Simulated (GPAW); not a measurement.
Run report: SiH$_{3}$ (charge +1), molecular dynamics

The run: molecular dynamics of SiH$_{3}$, charge +1, SMILES [SiH3+]. Method and program: revPBE/dz(dzp), dispersion D3(0), scalar-relativistic datasets (GPAW 26.7.0).

The geometry comes from this level: PBE0-D4/def2-TZVP.

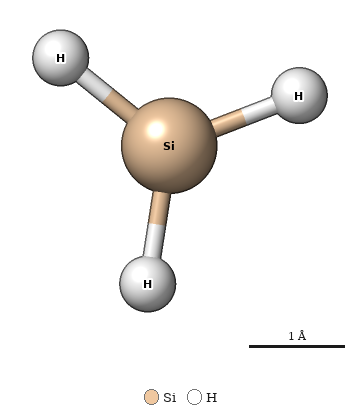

Fig. 1: The starting structure (ball-and-stick view, seen on its broad side). Bond lengths as drawn: H–Si 1.47 Å.

## The input (calc.py)
```python
import numpy as np
from ase import units
from ase.calculators.mixing import SumCalculator
from ase.io import read
from ase.md.andersen import Andersen
from ase.md.velocitydistribution import MaxwellBoltzmannDistribution, Stationary, ZeroRotation
from dftd3.ase import DFTD3
from gpaw import GPAW

# Atomic positions
atoms = read('mol.xyz')
atoms.center(vacuum=4.5)

# GPAW settings
dft = GPAW(mode='lcao',
           maxiter=150,
           poissonsolver={'name': 'MomentCorrectionPoissonSolver', 'poissonsolver': 'fast', 'moment_corrections': 9},
           h=0.22,
           basis='dz(dzp)',
           xc='revPBE',
           charge=1,
           symmetry='off',
           txt='mol.txt')
atoms.calc = SumCalculator([DFTD3(method='revPBE', damping='d3zero'), dft])

rng = np.random.default_rng(286)
MaxwellBoltzmannDistribution(atoms, temperature_K=300, rng=rng)
Stationary(atoms)
ZeroRotation(atoms)
dyn = Andersen(atoms, timestep=0.25 * units.fs, temperature_K=300, andersen_prob=0.05, rng=rng, trajectory='md.traj', logfile='-')
dyn.run(30)
```

## File mol.xyz
```
4

Si     0.000000     0.000000     0.000000
H      0.686900     0.675400     1.113000
H     -0.118400    -1.467200    -0.009900
H     -0.568500     0.791700    -1.103100
```

Machine: 1 thread of Arm Neoverse V1, 24 GiB of memory available, shared host.

Launch command:
```bash
python calc.py > calc.log
```

## Log
```
DeprecationWarning: Use thermalize_momenta
Time[ps]      Etot[eV]     Epot[eV]     Ekin[eV]    T[K]
0.0000          -4.0965      -4.2841       0.1876   362.8
0.0003          -4.0483      -4.2863       0.2379   460.1
0.0005          -4.0671      -4.2861       0.2190   423.5
0.0007          -4.0112      -4.2899       0.2786   538.9
0.0010          -4.0107      -4.2910       0.2803   542.1
0.0013          -4.0107      -4.2897       0.2790   539.6
0.0015          -4.0107      -4.2860       0.2753   532.4
0.0018          -4.0627      -4.2864       0.2237   432.6
0.0020          -4.0627      -4.2849       0.2222   429.8
0.0022          -4.0628      -4.2838       0.2210   427.5
0.0025          -4.0550      -4.2823       0.2274   439.8
0.0028          -4.0524      -4.2785       0.2260   437.1
0.0030          -4.0664      -4.2693       0.2029   392.4
0.0032          -4.0800      -4.2576       0.1776   343.6
0.0035          -4.0806      -4.2455       0.1649   318.9
0.0037          -4.0806      -4.2334       0.1528   295.6
0.0040          -4.0818      -4.2217       0.1399   270.6
0.0043          -4.0525      -4.2128       0.1603   310.0
0.0045          -4.0525      -4.2045       0.1521   294.1
0.0047          -4.0524      -4.1971       0.1447   279.9
0.0050          -4.0524      -4.1908       0.1384   267.7
0.0052          -4.0524      -4.1858       0.1333   257.9
0.0055          -4.0101      -4.1823       0.1721   332.9
0.0057          -4.0060      -4.1828       0.1768   342.0
0.0060          -4.0060      -4.1844       0.1783   344.9
0.0063          -4.0060      -4.1867       0.1807   349.4
0.0065          -4.0031      -4.1897       0.1866   360.9
0.0067          -4.0031      -4.1930       0.1899   367.3
0.0070          -4.0112      -4.1910       0.1798   347.7
0.0072          -4.0112      -4.1895       0.1784   344.9
0.0075          -4.0065      -4.1891       0.1827   353.3
```

## Trajectory as extended XYZ (Å, eV, eV/Å), 22 of the 31 frames kept, from step=0 to step=30
```
4
Properties=species:S:1:pos:R:3:forces:R:3 step=0 time_fs=0.0 energy=-4.28406 temperature=362.8
Si    5.0685    5.9672    5.6031   -0.0011   0.0009  -0.0043
H     5.7554    6.6426    6.7161    0.3862   0.4166   0.6573
H     4.9501    4.5000    5.5932   -0.0696  -0.8530  -0.0202
H     4.5000    6.7589    4.5000   -0.3219   0.4561  -0.6468
4
Properties=species:S:1:pos:R:3:forces:R:3 step=1 time_fs=0.2 energy=-4.28625 temperature=460.1
Si    5.0686    5.9668    5.6035   -0.1348   0.0694  -0.2539
H     5.7578    6.6461    6.7049    0.4490   0.4741   0.7667
H     4.9498    4.4994    5.5980   -0.0718  -0.8477  -0.0161
H     4.4948    6.7666    4.4952   -0.2513   0.3166  -0.4896
4
Properties=species:S:1:pos:R:3:forces:R:3 step=3 time_fs=0.8 energy=-4.28985 temperature=538.9
Si    5.0686    5.9663    5.6043   -0.3718   0.0251  -0.6865
H     5.7634    6.6541    6.6840    0.5643   0.5512   0.9067
H     4.9488    4.4898    5.6075   -0.0663  -0.6379  -0.0042
H     4.4899    6.7828    4.4848   -0.1273   0.0749  -0.2206
4
Properties=species:S:1:pos:R:3:forces:R:3 step=4 time_fs=1.0 energy=-4.29100 temperature=542.1
Si    5.0687    5.9661    5.6047   -0.4891  -0.0689  -0.8830
H     5.7662    6.6587    6.6743    0.6127   0.5810   0.9571
H     4.9478    4.4810    5.6122   -0.0558  -0.4582   0.0027
H     4.4869    6.7911    4.4793   -0.0710  -0.0321  -0.0942
4
Properties=species:S:1:pos:R:3:forces:R:3 step=6 time_fs=1.5 energy=-4.28600 temperature=532.4
Si    5.0687    5.9658    5.6053   -0.6893  -0.2389  -1.2124
H     5.7730    6.6689    6.6568    0.6909   0.6097   1.0666
H     4.9458    4.4627    5.6217   -0.0288  -0.1170   0.0176
H     4.4807    6.8075    4.4684    0.0334  -0.2453   0.1593
4
Properties=species:S:1:pos:R:3:forces:R:3 step=7 time_fs=1.8 energy=-4.28636 temperature=432.6
Si    5.0687    5.9657    5.6055   -0.7243  -0.2668  -1.2681
H     5.7771    6.6746    6.6545    0.6670   0.5714   1.0219
H     4.9448    4.4534    5.6263   -0.0154   0.0413   0.0131
H     4.4777    6.8156    4.4628    0.0807  -0.3275   0.2816
4
Properties=species:S:1:pos:R:3:forces:R:3 step=9 time_fs=2.2 energy=-4.28377 temperature=427.5
Si    5.0687    5.9654    5.6055   -0.7380  -0.2896  -1.2818
H     5.7863    6.6870    6.6532    0.5747   0.4487   0.8691
H     4.9427    4.4350    5.6368    0.0064   0.3018  -0.0043
H     4.4717    6.8310    4.4536    0.1642  -0.4570   0.4686
4
Properties=species:S:1:pos:R:3:forces:R:3 step=10 time_fs=2.5 energy=-4.28234 temperature=439.8
Si    5.0686    5.9652    5.6052   -0.7081  -0.2828  -1.2198
H     5.7915    6.6936    6.6550    0.4972   0.3627   0.7511
H     4.9417    4.4260    5.6437    0.0122   0.4220  -0.0250
H     4.4689    6.8384    4.4510    0.1942  -0.5098   0.5303
4
Properties=species:S:1:pos:R:3:forces:R:3 step=11 time_fs=2.8 energy=-4.27847 temperature=437.1
Si    5.0686    5.9650    5.6050   -0.6718  -0.2654  -1.1499
H     5.7969    6.7004    6.6573    0.4134   0.2774   0.6293
H     4.9407    4.4172    5.6507    0.0212   0.5469  -0.0473
H     4.4662    6.8454    4.4482    0.2299  -0.5720   0.5904
4
Properties=species:S:1:pos:R:3:forces:R:3 step=13 time_fs=3.2 energy=-4.25765 temperature=343.6
Si    5.0685    5.9654    5.6046   -0.7093  -0.3621  -1.1701
H     5.8086    6.6909    6.6616    0.3653   0.2566   0.5586
H     4.9387    4.4016    5.6630    0.0370   0.7820  -0.0945
H     4.4590    6.8592    4.4423    0.3115  -0.6880   0.7126
4
Properties=species:S:1:pos:R:3:forces:R:3 step=14 time_fs=3.5 energy=-4.24554 temperature=318.9
Si    5.0684    5.9656    5.6045   -0.7193  -0.3989  -1.1740
H     5.8148    6.6864    6.6635    0.3414   0.2479   0.5176
H     4.9384    4.3944    5.6684    0.0393   0.8846  -0.1157
H     4.4556    6.8655    4.4393    0.3476  -0.7382   0.7683
4
Properties=species:S:1:pos:R:3:forces:R:3 step=16 time_fs=4.0 energy=-4.22173 temperature=270.6
Si    5.0682    5.9659    5.6041   -0.7111  -0.4451  -1.1404
H     5.8277    6.6779    6.6684    0.2736   0.2209   0.4228
H     4.9377    4.3819    5.6791    0.0374   1.0546  -0.1556
H     4.4495    6.8769    4.4348    0.4050  -0.8313   0.8579
4
Properties=species:S:1:pos:R:3:forces:R:3 step=17 time_fs=4.2 energy=-4.21278 temperature=310.0
Si    5.0680    5.9661    5.6036   -0.6759  -0.4522  -1.0636
H     5.8344    6.6739    6.6730    0.2233   0.1888   0.3511
H     4.9374    4.3766    5.6860    0.0338   1.1252  -0.1832
H     4.4468    6.8819    4.4350    0.4216  -0.8619   0.8817
4
Properties=species:S:1:pos:R:3:forces:R:3 step=19 time_fs=4.8 energy=-4.19715 temperature=279.9
Si    5.0677    5.9664    5.6027   -0.5852  -0.4507  -0.8823
H     5.8482    6.6663    6.6828    0.1152   0.1136   0.1990
H     4.9369    4.3682    5.6996    0.0243   1.2418  -0.2329
H     4.4422    6.8904    4.4372    0.4410  -0.8986   0.9097
4
Properties=species:S:1:pos:R:3:forces:R:3 step=20 time_fs=5.0 energy=-4.19083 temperature=267.7
Si    5.0675    5.9665    5.6022   -0.5315  -0.4436  -0.7804
H     5.8552    6.6627    6.6879    0.0544   0.0816   0.1246
H     4.9367    4.3650    5.7062    0.0223   1.2848  -0.2469
H     4.4402    6.8938    4.4390    0.4465  -0.9097   0.9134
4
Properties=species:S:1:pos:R:3:forces:R:3 step=21 time_fs=5.2 energy=-4.18575 temperature=257.9
Si    5.0674    5.9666    5.6017   -0.4731  -0.4333  -0.6724
H     5.8622    6.6590    6.6931    0.0003   0.0491   0.0509
H     4.9365    4.3626    5.7127    0.0169   1.3148  -0.2522
H     4.4386    6.8967    4.4415    0.4485  -0.9157   0.9105
4
Properties=species:S:1:pos:R:3:forces:R:3 step=23 time_fs=5.8 energy=-4.18282 temperature=342.0
Si    5.0665    5.9671    5.6007   -0.3021  -0.4611  -0.4257
H     5.8759    6.6503    6.7035   -0.0869   0.0070  -0.0959
H     4.9496    4.3587    5.7251   -0.0237   1.3521  -0.2656
H     4.4356    6.8951    4.4479    0.4256  -0.8804   0.8661
4
Properties=species:S:1:pos:R:3:forces:R:3 step=24 time_fs=6.0 energy=-4.18436 temperature=344.9
Si    5.0661    5.9674    5.6001   -0.2079  -0.4813  -0.2897
H     5.8826    6.6460    6.7086   -0.1315  -0.0091  -0.1774
H     4.9561    4.3580    5.7311   -0.0477   1.3583  -0.2805
H     4.4345    6.8920    4.4519    0.4053  -0.8429   0.8249
4
Properties=species:S:1:pos:R:3:forces:R:3 step=26 time_fs=6.5 energy=-4.18968 temperature=360.9
Si    5.0652    5.9679    5.5990   -0.0087  -0.5195  -0.0054
H     5.8960    6.6373    6.7185   -0.2313  -0.0479  -0.3312
H     4.9693    4.3591    5.7425   -0.0922   1.3577  -0.3106
H     4.4332    6.8844    4.4614    0.3507  -0.7448   0.7124
4
Properties=species:S:1:pos:R:3:forces:R:3 step=27 time_fs=6.8 energy=-4.19304 temperature=367.3
Si    5.0647    5.9682    5.5985    0.0954  -0.5381   0.1418
H     5.9025    6.6330    6.7232   -0.2799  -0.0601  -0.3989
H     4.9758    4.3608    5.7480   -0.1165   1.3422  -0.3292
H     4.4329    6.8798    4.4668    0.3156  -0.6832   0.6395
4
Properties=species:S:1:pos:R:3:forces:R:3 step=29 time_fs=7.2 energy=-4.18953 temperature=344.9
Si    5.0638    5.9681    5.5974    0.2645  -0.4687   0.3634
H     5.9151    6.6236    6.7318   -0.3788  -0.0822  -0.5210
H     4.9887    4.3661    5.7583   -0.1702   1.2681  -0.3781
H     4.4328    6.8862    4.4787    0.2793  -0.6626   0.5674
4
Properties=species:S:1:pos:R:3:forces:R:3 step=30 time_fs=7.5 energy=-4.18913 temperature=353.3
Si    5.0633    5.9680    5.5968    0.3494  -0.4094   0.4712
H     5.9210    6.6197    6.7357   -0.4266  -0.1039  -0.5806
H     4.9950    4.3708    5.7631   -0.1951   1.2021  -0.3998
H     4.4331    6.8898    4.4852    0.2596  -0.6599   0.5204
```

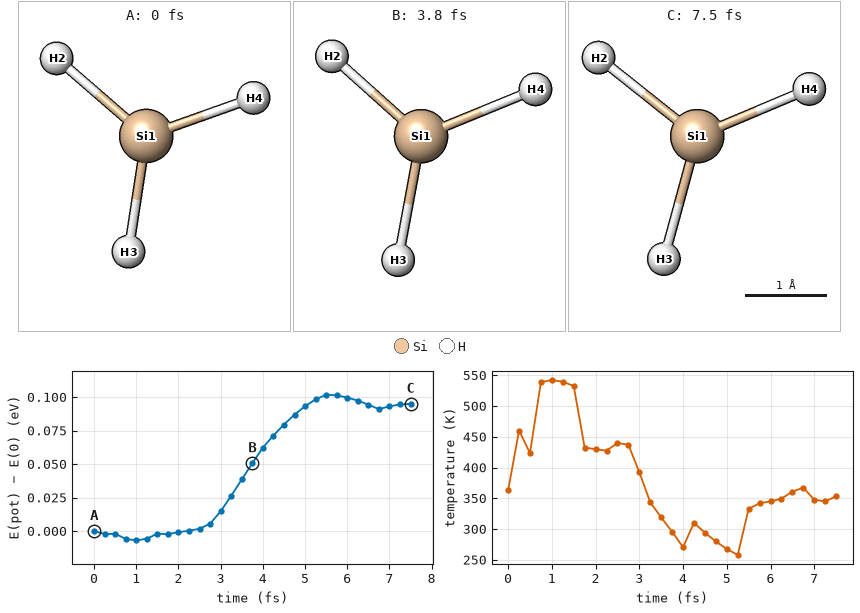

Fig. 2: Frames of the molecular dynamics (ball-and-stick, seen at a tilt) above the curves, on which the letters mark them. The trajectory kept here has 31 frames over 7.5 fs. The temperature starts at 363 K, ranges from 258 to 542 K and averages 320 K over the second half. The potential energy ends 0.095 eV above its first value. After an unweighted best fit of the last frame on the first, the root-mean-square displacement is 0.13 Å.

## Results in brief

| quantity | value |
| --- | --- |
| outcome | finished |
| mean temperature over the second half | 320 K |
| trajectory | 31 frames kept, 7.5 fs |
| basis functions (step not recorded) | 14 |
| wall time | 81 s |
| peak memory | 0.51 GiB |

## Notes

On so coarse a grid the energy depends on the position of the molecule, which gives spurious forces. So short a trajectory is not equilibrated.
